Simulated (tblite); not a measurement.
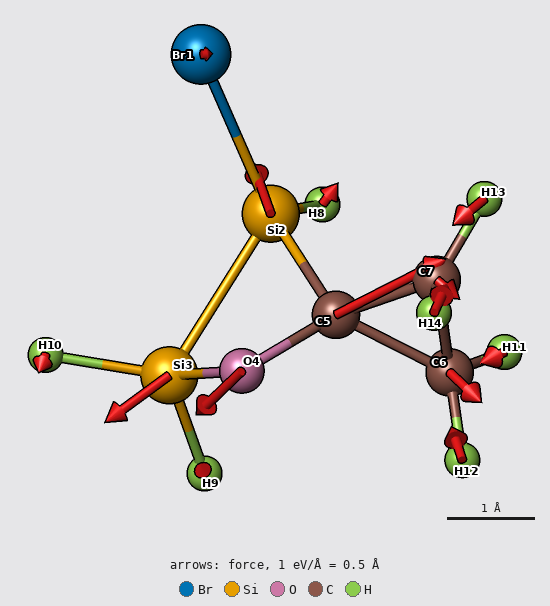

Starting geometry of C3H7BrOSi2 with the computed forces as red arrows. The picture is a ball-and-stick view, seen at a tilt.

Method: GFN2-xTB geometry optimisation, gas phase in tblite 0.8.0. 

What follows when this structure is relaxed?

It isn't relaxed: the largest force vector, on C5, is 3.20 eV/Å. The final displacements have little in common with the starting forces (cosine between the two patterns 0.25). H9 moves most after the best rigid fit: 0.92 Å. Largest moves by element: H 0.92 Å, O 0.78 Å, Br 0.70 Å, C 0.36 Å, Si 0.33 Å. Among the contacts that change: Si2–Si3 2.221 → 2.329 Å, Si2–C5 1.831 → 1.906 Å, Si3–O4 1.713 → 1.642 Å, O4–C5 1.384 → 1.434 Å. Bond angles that change, for instance: Si3–Si2–H8 112.5° → 131.5°, Si3–O4–C5 92.7° → 108.5°, Br1–Si2–H8 118.0° → 102.3°. Among other motions, torsion angles change about O4–C5 by about 40°, Si3–O4 by about 30°, Si2–Si3 by about 30°. The energy falls by 121.6 kJ/mol in 76 geometry steps.

The GFN2-xTB geometry optimisation behind this (14 atoms in its input) took 1.1 s on one thread of Arm Neoverse N1, with a peak memory of 0.18 GiB. The host was shared, so the time is rough.
